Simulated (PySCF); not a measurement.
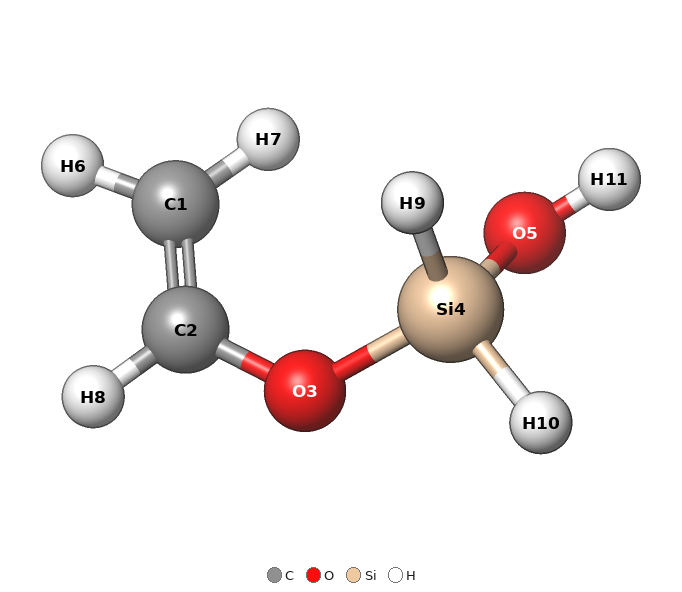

The computed structure is the end point of a PBE0-D3(BJ)/def2-SVP optimisation. No frequency run is at hand to confirm it as a minimum. Level of theory: delta-SCF UKS SCAN, pcX-2 on the ionised atom, pcseg-1 elsewhere, spin-free X2C (PySCF 2.14.0).

Give the core-electron binding energies (to vacuum; p and d levels without spin–orbit splitting) of C1 1s, C2 1s, O3 1s, Si4 1s, Si4 2p, O5 1s.

```json
{"atom": "C1", "level": "1s", "binding energy (eV)": "290.0"}
{"atom": "C2", "level": "1s", "binding energy (eV)": "292.2"}
{"atom": "O3", "level": "1s", "binding energy (eV)": "538.6"}
{"atom": "Si4", "level": "1s", "binding energy (eV)": "1848.2"}
{"atom": "Si4", "level": "2p", "binding energy (eV)": "108.3"}
{"atom": "O5", "level": "1s", "binding energy (eV)": "538.9"}
```

Timing: the PySCF run behind this (11 atoms in its input) took 32 s of wall time on one thread (processor not recorded).
